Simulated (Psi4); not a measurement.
# C₃H₂N: single-point calculation

The run: single-point calculation of C₃H₂N, multiplicity 2. Method and program: KT2/aug-cc-pVTZ, UKS, DKH2 (Psi4 1.11).

The geometry comes from this level: GFN2-xTB (4 decimals).

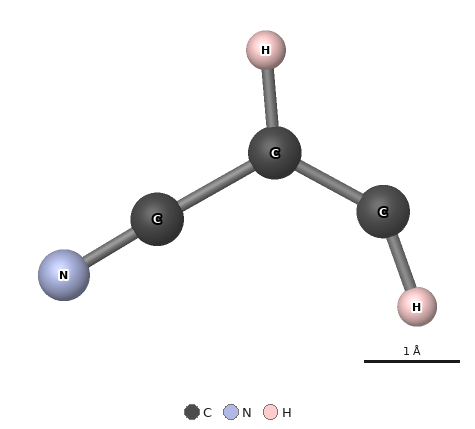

*The structure as given in the input (ball-and-stick view, seen at a tilt).*

Bond lengths as drawn: C–C 1.30 to 1.42 Å, C–H 1.07 to 1.08 Å and C–N 1.14 Å.

**Input file (run.py)**
```python
import numpy as np
from ase.calculators.psi4 import Psi4
from ase.io import read

atoms = read('c3h2n.sdf')
calc = Psi4(atoms=atoms, method='kt2', basis='aug-cc-pVTZ', memory='1600MB', num_threads=1, charge=0, multiplicity=2, label='psi4-calc', reference='uks')
calc.psi4.set_options({'relativistic': 'dkh', 'dkh_order': 2})
atoms.calc = calc

print(f'energy: {atoms.get_potential_energy():.6f} eV')
```

**File c3h2n.sdf**
```

     RDKit          3D

  6  5  0  0  0  0  0  0  0  0999 V2000
   -1.0340    0.5520   -0.5559 C   0  0  0  0  0  2  0  0  0  0  0  0
   -0.1236    0.3941    0.3585 C   0  0  0  0  0  3  0  0  0  0  0  0
    0.8701   -0.6197    0.2657 C   0  0  0  0  0  2  0  0  0  0  0  0
    1.6575   -1.4448    0.1664 N   0  0  0  0  0  1  0  0  0  0  0  0
   -1.3157    0.1055   -1.4811 H   0  0  0  0  0  0  0  0  0  0  0  0
   -0.0542    1.0130    1.2465 H   0  0  0  0  0  0  0  0  0  0  0  0
  2  1  1  0
  3  2  1  0
  4  3  1  0
  5  1  1  0
  6  2  1  0
M  RAD  4   1   3   2   2   3   3   4   3
M  END
$$$$
```

Hardware: 1 thread of INTEL XEON PLATINUM @ 2.10GHz (Emerald Rapids), 24 GiB of memory available, shared host.

Launch command:
```bash
python run.py
```

**Output**
```
Relativistic analytic gradients are not implemented yet, re-routing to finite differences.

   => Loading Basis Set <=

    Name: AUG-CC-PVTZ
    Role: ORBITAL
    Keyword: BASIS

         ---------------------------------------------------------
                                   SCF
                              UKS Reference
                        1 Threads,   1525 MiB Core
         ---------------------------------------------------------

  ==> Geometry <==

    Molecular point group: c1
    Full point group: C1

    Geometry (in Angstrom), charge = 0, multiplicity = 2:

       Center              X                  Y                   Z               Mass
    ------------   -----------------  -----------------  -----------------  -----------------
         C           -1.387324230451     0.843963889828    -0.611904367926    12.000000000000
         C           -0.476924230451     0.686063889828     0.302495632074    12.000000000000
         C            0.516775769549    -0.327736110172     0.209695632074    12.000000000000
         N            1.304175769549    -1.152836110172     0.110395632074    14.003074004430
         H           -1.669024230451     0.397463889828    -1.537104367926     1.007825032230
         H           -0.407524230451     1.304963889828     1.190495632074     1.007825032230

  Running in c1 symmetry.

  Rotational constants: A =      1.66856  B =      0.18366  C =      0.16545 [cm^-1]
  Rotational constants: A =  50022.14033  B =   5505.88731  C =   4959.95092 [MHz]
  Nuclear repulsion =   84.373283671139305

  Charge       = 0
  Multiplicity = 2
  Electrons    = 27
  Nalpha       = 14
  Nbeta        = 13

  ==> Algorithm <==

  SCF Algorithm Type is DF.
  DIIS enabled.
  MOM disabled.
  Fractional occupation disabled.
  Guess Type is SAD.
  Energy threshold   = 1.00e-06
  Density threshold  = 1.00e-06
  Integral threshold = 1.00e-12

  ==> Primary Basis <==

  Basis Set: AUG-CC-PVTZ
    Blend: AUG-CC-PVTZ
    Number of shells: 74
    Number of basis functions: 230
    Number of Cartesian functions: 270
    Spherical Harmonics?: true
    Max angular momentum: 3

  ==> DFT Potential <==

   => LibXC <=

    Version 7.1.2

   => Composite Functional: KT2 <=

    KT2 GGA Exchange-Correlation Functional

    Deriv               =              1
    GGA                 =           TRUE
    Meta                =          FALSE

    Exchange Hybrid     =          FALSE
    MP2 Hybrid          =          FALSE

   => Exchange Functionals <=

    0.0717   Slater exchange
    1.0000   Exchange part of Keal and Tozer version 1

   => Correlation Functionals <=

    0.5767   Vosko, Wilk & Nusair (VWN5)

   => LibXC Density Thresholds  <==

    XC_GGA_XC_KT2:  1.00E-15

   => Molecular Quadrature <=

    Radial Scheme          =       TREUTLER
    Pruning Scheme         =           NONE
    Nuclear Scheme         =       TREUTLER

    Blocking Scheme        =         OCTREE
    BS radius alpha        =              1
    Pruning alpha          =              1
    Radial Points          =             75
    Spherical Points       =            302
    Total Points           =         131623
    Total Blocks           =           1049
    Max Points             =            256
    Max Functions          =            230
    Weights Tolerance      =       1.00E-15

   => Loading Basis Set <=

    Name: (AUG-CC-PVTZ AUX)
    Role: JKFIT
    Keyword: DF_BASIS_SCF

   => Loading Basis Set <=

    Name: (AUG-CC-PVTZ AUX)
    Role: DECON
    Keyword: BASIS_RELATIVISTIC

  ==> Integral Setup <==

  DFHelper Memory: AOs need 0.213 GiB; user supplied 0.332 GiB.
  SCF_SUBTYPE=INCORE selected. In-core MEM_DF algorithm will be used.
  Using in-core AOs.

  ==> MemDFJK: Density-Fitted J/K Matrices <==

    J tasked:                   Yes
    K tasked:                    No
    wK tasked:                   No
    Memory [MiB]:               340
    Algorithm:                 Core
    Schwarz Cutoff:           1E-12
    Mask sparsity (%):       0.1890
    Fitting Condition:        1E-10

   => Auxiliary Basis Set <=

  Basis Set: (AUG-CC-PVTZ AUX)
    Blend: AUG-CC-PVTZ-JKFIT
    Number of shells: 148
    Number of basis functions: 508
    Number of Cartesian functions: 634
    Spherical Harmonics?: true
    Max angular momentum: 4

  Cached 100.0% of DFT collocation blocks in 0.785 [GiB].

    Computing 2-order Douglas-Kroll-Hess integrals.
    Adding Douglas-Kroll-Hess corrections to the potential integrals.
  Minimum eigenvalue in the overlap matrix is 1.4769821030E-05.
  Reciprocal condition number of the overlap matrix is 1.4073376419E-06.
    Using symmetric orthogonalization.

  ==> Pre-Iterations <==

  SCF Guess: Superposition of Atomic Densities via on-the-fly atomic UHF (no occupation information).

   -------------------------
    Irrep   Nso     Nmo
   -------------------------
     A        230     230
   -------------------------
    Total     230     230
   -------------------------

  ==> Iterations <==

                           Total Energy        Delta E     RMS |[F,P]|

   @DF-UKS iter SAD:  -172.50101566761663   -1.72501e+02   0.00000e+00
   @DF-UKS iter   1:  -172.88467101644440   -3.83655e-01   3.87417e-03 DIIS/ADIIS
   @DF-UKS iter   2:  -172.44906943515454    4.35602e-01   5.11220e-03 DIIS/ADIIS
   @DF-UKS iter   3:  -173.10747088905106   -6.58401e-01   2.30516e-03 DIIS/ADIIS
   @DF-UKS iter   4:  -173.26059031586578   -1.53119e-01   6.42203e-04 DIIS/ADIIS
   @DF-UKS iter   5:  -173.26211687473975   -1.52656e-03   5.68825e-04 DIIS/ADIIS
   @DF-UKS iter   6:  -173.27105444247437   -8.93757e-03   8.20543e-05 DIIS
   @DF-UKS iter   7:  -173.27125966181711   -2.05219e-04   1.93101e-05 DIIS
   @DF-UKS iter   8:  -173.27128279361960   -2.31318e-05   1.06552e-05 DIIS
   @DF-UKS iter   9:  -173.27129300546548   -1.02118e-05   6.03079e-06 DIIS
   @DF-UKS iter  10:  -173.27129617492071   -3.16946e-06   3.09485e-06 DIIS
   @DF-UKS iter  11:  -173.27129674583145   -5.70911e-07   6.30109e-07 DIIS
  Energy and wave function converged.

  ==> Post-Iterations <==

   Electrons on quadrature grid:
      Nalpha   =   14.0000001541 ; deviation = 1.541e-07
      Nbeta    =   13.0000002371 ; deviation = 2.371e-07
      Ntotal   =   27.0000003911 ; deviation = 3.911e-07

   @Spin Contamination Metric:   2.301581745E-02
   @S^2 Expected:                7.500000000E-01
   @S^2 Observed:                7.730158175E-01
   @S   Expected:                5.000000000E-01
   @S   Observed:                5.000000000E-01

    Orbital Energies [Eh]
    ---------------------

    Alpha Occupied:

       1A    -14.360797     2A    -10.265388     3A    -10.262133
       4A    -10.243245     5A     -0.870579     6A     -0.786647
       7A     -0.616841     8A     -0.514205     9A     -0.455199
      10A     -0.359693    11A     -0.337662    12A     -0.315825
      13A     -0.281549    14A     -0.255631

    Alpha Virtual:

      15A     -0.102443    16A     -0.024381    17A     -0.004536
      18A     -0.001851    19A      0.022301    20A      0.035525
      21A      0.045134    22A      0.054064    23A      0.057518
      24A      0.065689    25A      0.068185    26A      0.073834
      27A      0.074762    28A      0.089236    29A      0.102499
      30A      0.115517    31A      0.134115    32A      0.139551
      33A      0.158299    34A      0.165827    35A      0.168285
      36A      0.183787    37A      0.189638    38A      0.198369
      39A      0.202421    40A      0.204294    41A      0.242098
      42A      0.249340    43A      0.254905    44A      0.266654
      45A      0.266730    46A      0.279335    47A      0.281797
      48A      0.309215    49A      0.323999    50A      0.326341
      51A      0.330927    52A      0.339992    53A      0.352316
      54A      0.369410    55A      0.372892    56A      0.385917
      57A      0.394947    58A      0.396515    59A      0.441706
      60A      0.456224    61A      0.461848    62A      0.483291
      63A      0.507428    64A      0.528090    65A      0.532092
      66A      0.551792    67A      0.560215    68A      0.569505
      69A      0.600726    70A      0.617986    71A      0.625115
      72A      0.639117    73A      0.655737    74A      0.679163
      75A      0.699669    76A      0.702175    77A      0.715322
      78A      0.743471    79A      0.747420    80A      0.760553
      81A      0.765993    82A      0.777206    83A      0.797947
      84A      0.802153    85A      0.805604    86A      0.823636
      87A      0.868068    88A      0.872803    89A      0.888010
      90A      0.901242    91A      0.913686    92A      0.926440
      93A      0.941624    94A      0.942683    95A      0.960850
      96A      0.961312    97A      0.987973    98A      0.992303
      99A      1.030189   100A      1.037367   101A      1.081166
     102A      1.103509   103A      1.105832   104A      1.127607
     105A      1.135972   106A      1.202219   107A      1.226782
     108A      1.229428   109A      1.252086   110A      1.279140
     111A      1.302032   112A      1.310743   113A      1.344093
     114A      1.363769   115A      1.391545   116A      1.399290
     117A      1.406133   118A      1.450305   119A      1.487844
     120A      1.510265   121A      1.527254   122A      1.531864
     123A      1.563443   124A      1.572528   125A      1.591894
     126A      1.593135   127A      1.612038   128A      1.667414
     129A      1.698247   130A      1.720872   131A      1.733190
     132A      1.752608   133A      1.788392   134A      1.841803
     135A      1.884965   136A      1.914314   137A      1.917627
     138A      1.977647   139A      1.987530   140A      2.062951
     141A      2.070356   142A      2.123656   143A      2.125779
     144A      2.138638   145A      2.253186   146A      2.342288
     147A      2.418203   148A      2.419578   149A      2.555796
     150A      2.584030   151A      2.678744   152A      2.697093
     153A      2.776910   154A      2.815648   155A      2.841114
     156A      2.847805   157A      2.883500   158A      2.903464
     159A      2.939590   160A      3.003774   161A      3.028517
     162A      3.043452   163A      3.067343   164A      3.113380
     165A      3.118112   166A      3.126967   167A      3.146786
     168A      3.160663   169A      3.181928   170A      3.188517
     171A      3.200573   172A      3.266924   173A      3.273153
     174A      3.324895   175A      3.353377   176A      3.358105
     177A      3.420403   178A      3.457746   179A      3.467073
     180A      3.488846   181A      3.572808   182A      3.598579
     183A      3.617816   184A      3.659028   185A      3.712302
     186A      3.715391   187A      3.798351   188A      3.820130
     189A      3.849778   190A      3.937179   191A      3.974205
     192A      4.012560   193A      4.060352   194A      4.080933
     195A      4.219531   196A      4.351762   197A      4.389951
     198A      4.408415   199A      4.439986   200A      4.502174
     201A      4.535300   202A      4.538787   203A      4.554191
     204A      4.630573   205A      4.636869   206A      4.744231
     207A      4.786072   208A      4.804080   209A      4.872669
     210A      4.880604   211A      5.027542   212A      5.052941
     213A      5.118454   214A      5.138359   215A      5.177355
     216A      5.234903   217A      5.280968   218A      5.314653
     219A      5.458098   220A      5.681845   221A      5.837809
     222A      5.917686   223A      6.128234   224A      6.142584
     225A      6.304643   226A      6.620912   227A     13.236431
     228A     15.095163   229A     15.866791   230A     18.579904

    Beta Occupied:

       1A    -14.361156     2A    -10.263400     3A    -10.256020
       4A    -10.242164     5A     -0.870064     6A     -0.771702
       7A     -0.591609     8A     -0.501517     9A     -0.440274
      10A     -0.357853    11A     -0.335802    12A     -0.313513
      13A     -0.270547

    Beta Virtual:

      14A     -0.149923    15A     -0.083752    16A     -0.019810
      17A     -0.001245    18A      0.002598    19A      0.028685
      20A      0.036839    21A      0.046679    22A      0.056522
      23A      0.062673    24A      0.069642    25A      0.070832
      26A      0.076028    27A      0.078810    28A      0.091509
      29A      0.105717    30A      0.118832    31A      0.142352
      32A      0.145510    33A      0.159947    34A      0.167509
      35A      0.172305    36A      0.185647    37A      0.193090
      38A      0.203346    39A      0.209118    40A      0.216553
      41A      0.248497    42A      0.252945    43A      0.266890
      44A      0.268636    45A      0.274500    46A      0.285482
      47A      0.287854    48A      0.314642    49A      0.329805
      50A      0.331839    51A      0.337031    52A      0.350087
      53A      0.357984    54A      0.372998    55A      0.379175
      56A      0.395020    57A      0.398790    58A      0.401881
      59A      0.448965    60A      0.464531    61A      0.465514
      62A      0.497755    63A      0.513935    64A      0.528727
      65A      0.544340    66A      0.554530    67A      0.567611
      68A      0.577171    69A      0.604123    70A      0.629204
      71A      0.630411    72A      0.645796    73A      0.662276
      74A      0.685976    75A      0.712365    76A      0.714832
      77A      0.730390    78A      0.750975    79A      0.751889
      80A      0.765312    81A      0.780996    82A      0.782974
      83A      0.806698    84A      0.813486    85A      0.813649
      86A      0.840056    87A      0.873787    88A      0.879559
      89A      0.889854    90A      0.913364    91A      0.920434
      92A      0.934246    93A      0.946118    94A      0.951504
      95A      0.964725    96A      0.980119    97A      0.999850
      98A      1.008008    99A      1.044961   100A      1.047967
     101A      1.090325   102A      1.115399   103A      1.117056
     104A      1.146800   105A      1.146897   106A      1.209971
     107A      1.236542   108A      1.237424   109A      1.265213
     110A      1.286797   111A      1.311858   112A      1.333439
     113A      1.357256   114A      1.375000   115A      1.402857
     116A      1.414741   117A      1.422074   118A      1.455440
     119A      1.499163   120A      1.517330   121A      1.537318
     122A      1.548586   123A      1.573758   124A      1.578013
     125A      1.597060   126A      1.601964   127A      1.624733
     128A      1.675034   129A      1.704863   130A      1.730966
     131A      1.741091   132A      1.758392   133A      1.797485
     134A      1.860314   135A      1.905844   136A      1.922028
     137A      1.930657   138A      1.986109   139A      1.993822
     140A      2.066728   141A      2.071812   142A      2.128848
     143A      2.135864   144A      2.159697   145A      2.262061
     146A      2.365789   147A      2.424098   148A      2.426740
     149A      2.566784   150A      2.611518   151A      2.689302
     152A      2.713232   153A      2.784042   154A      2.833740
     155A      2.850011   156A      2.862639   157A      2.908239
     158A      2.910265   159A      2.951750   160A      3.017302
     161A      3.052663   162A      3.059963   163A      3.106050
     164A      3.131691   165A      3.155960   166A      3.167908
     167A      3.174277   168A      3.174708   169A      3.214691
     170A      3.226922   171A      3.249608   172A      3.277076
     173A      3.287532   174A      3.359847   175A      3.366318
     176A      3.393429   177A      3.431728   178A      3.468120
     179A      3.471982   180A      3.510088   181A      3.582372
     182A      3.619469   183A      3.633267   184A      3.681751
     185A      3.730408   186A      3.733848   187A      3.805000
     188A      3.842656   189A      3.861874   190A      3.956024
     191A      3.991699   192A      4.018487   193A      4.069795
     194A      4.100405   195A      4.237880   196A      4.358783
     197A      4.411852   198A      4.415769   199A      4.450387
     200A      4.516356   201A      4.532492   202A      4.535941
     203A      4.557502   204A      4.644295   205A      4.646818
     206A      4.757685   207A      4.790002   208A      4.806244
     209A      4.883435   210A      4.885140   211A      5.034261
     212A      5.065116   213A      5.120853   214A      5.142982
     215A      5.204811   216A      5.233636   217A      5.289966
     218A      5.326015   219A      5.472516   220A      5.692193
     221A      5.853013   222A      5.924061   223A      6.127114
     224A      6.162219   225A      6.314033   226A      6.634996
     227A     13.249049   228A     15.094437   229A     15.896470
     230A     18.578821

    Final Occupation by Irrep:
              A
    DOCC [    13 ]
    SOCC [     1 ]
    NA   [    14 ]
    NB   [    13 ]

  @DF-UKS Final Energy:  -173.27129674583145

   => Energetics <=

    Nuclear Repulsion Energy =             84.3732836711393048
    One-Electron Energy =                -395.3526060501838515
    Two-Electron Energy =                 164.7994045859451830
    DFT Exchange-Correlation Energy =     -27.0913789527320681
    Empirical Dispersion Energy =           0.0000000000000000
    VV10 Nonlocal Energy =                  0.0000000000000000
    Total Energy =                       -173.2712967458314495

  UHF NO Occupations:
  HONO-2 :   12  A 1.9991640
  HONO-1 :   13  A 1.9900951
  HONO-0 :   14  A 1.0000000
  LUNO+0 :   15  A 0.0099049
  LUNO+1 :   16  A 0.0008360
  LUNO+2 :   17  A 0.0003710
  LUNO+3 :   18  A 0.0001870

Computation Completed

Properties will be evaluated at   0.000000,   0.000000,   0.000000 [a0]

Properties computed using the SCF density matrix

 Multipole Moments:

 ------------------------------------------------------------------------------------
     Multipole            Electronic (a.u.)      Nuclear  (a.u.)        Total (a.u.)
 ------------------------------------------------------------------------------------

 L = 1.  Multiply by 2.5417464519 to convert [e a0] to [Debye]
 Dipole X            :          1.0228839           -1.9504888           -0.9276049
 Dipole Y            :         -0.7697974            1.5993225            0.8295251
 Dipole Z            :          0.2590888           -0.3252558           -0.0661670
 Magnitude           :                                                    1.2461704

 ------------------------------------------------------------------------------------

	total time  =         20 seconds =       0.33 minutes
```

**Standard output**
```
energy: -4714.952143 eV
```

**Key numbers**

| quantity | value |
| --- | --- |
| outcome | converged |
| total energy | −173.271297 hartree |
| basis functions | 230 |
| ⟨S²⟩ | 0.773 |
| dipole moment | 3.17 D |
| wall time | 22 s |
| peak memory | 1.3 GiB |
